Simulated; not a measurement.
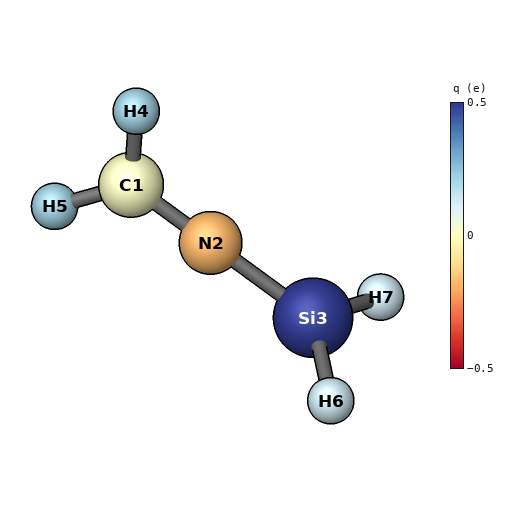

Atoms are coloured by their Mulliken charges. Charge +1, singlet. Computed geometry: PBE0-D4/def2-TZVP optimisation. No frequency run is at hand to confirm it as a minimum. Properties computed with RKS PBE0-D4/def2-TZVP.

List the Mulliken charges.

```tsv
atom	value (e)
C1	0.01
N2	−0.17
Si3	0.48
H4	0.21
H5	0.21
H6	0.13
H7	0.13
```

Mulliken values depend strongly on the basis set and can even reverse the polarity of a bond.

Timing: the PBE0-D4/def2-TZVP relaxation behind this (7 atoms in its input) needed 17 s (wall time) on 2 threads of Arm Neoverse V2. The host was shared, so the time is rough. The program was a development build.
